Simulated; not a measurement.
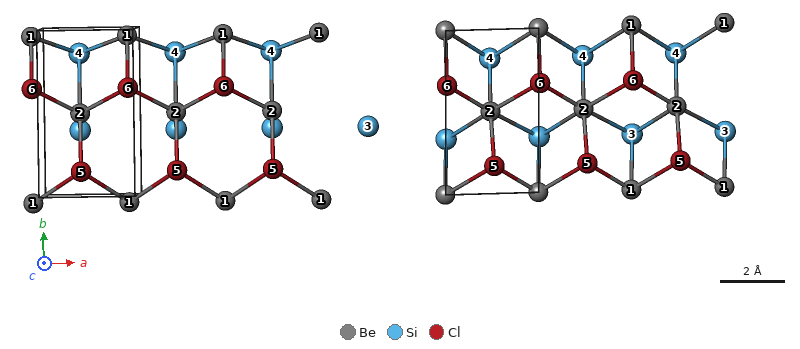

Two geometries of crystalline BeSiCl (a generated structure, set up in P1) (coarse preliminary run), drawn at one scale. One is the start of a relaxation, the other its converged end. A ball-and-stick model of the cell of the calculation, repeated 3 × 1 × 1 with one cell outlined, seen along the c axis.

Method: DFT PBE, scalar-relativistic, plane waves, PAW. Settings: plane-wave cutoff 420 eV; k-point mesh 8 × 4 × 4; occupations gaussian; smearing width 0.2 eV; no spin polarisation; cell and atoms relaxed; force threshold 0.025 eV/Å; at most 60 steps.

### Which geometry has the lower energy?

The left one is the relaxed one. Si3 moves most relative to the cell: 1.24 Å roughly along +a. By element the largest moves are Si 1.24 Å, Be 0.32 Å, Cl 0.30 Å. The drawn cell changes as follows: a 2.937 → 3.029 Å (+3.1 %), b 5.181 → 5.262 Å (+1.6 %), c 7.437 → 7.309 Å (−1.7 %), α 88.7° → 90.0°, β 88.5° → 91.7°, γ 88.4° → 90.0°; the volume changes by +3.0 %. Among the contacts that change: Be2–Si3 2.556 → 3.786 Å, Si3–Si4 2.928 → 3.891 Å, Be1–Si3 2.576 → 3.389 Å, Si3–Si4 (another image) 2.909 → 2.442 Å. Among the angles between lasting bonds that change: Si3–Be2–Cl6 165.4° → 130.3°, Si3–Be2–Cl6 103.0° → 130.2°, Si4–Be1–Cl6 95.1° → 107.1°. The space group stays P1 (No. 1). The energy falls by 95.0 meV per atom in 10 accepted moves (11 points after the start). Largest force component: 0.77 eV/Å at the start, 0.015 eV/Å at the end. Pressure: 3.10 GPa at the start and 0.01 GPa at the end. The SCF was repeated once at an unchanged geometry on a basis and grid sized afresh for the cell, which shifted the energy by 0.1 meV per atom at most.

Timing: the PBE cell relaxation behind this (6 atoms in its input) took 3.3 min on one thread of Arm Neoverse V1, with a peak memory of 0.4 GiB. Command: `dft run input.yaml --threads 1 --pin off --max-ram 2048MiB --backend cpu --events-out ev --progress --plain --runs-dir out`. The host was shared, and the program was a development build.
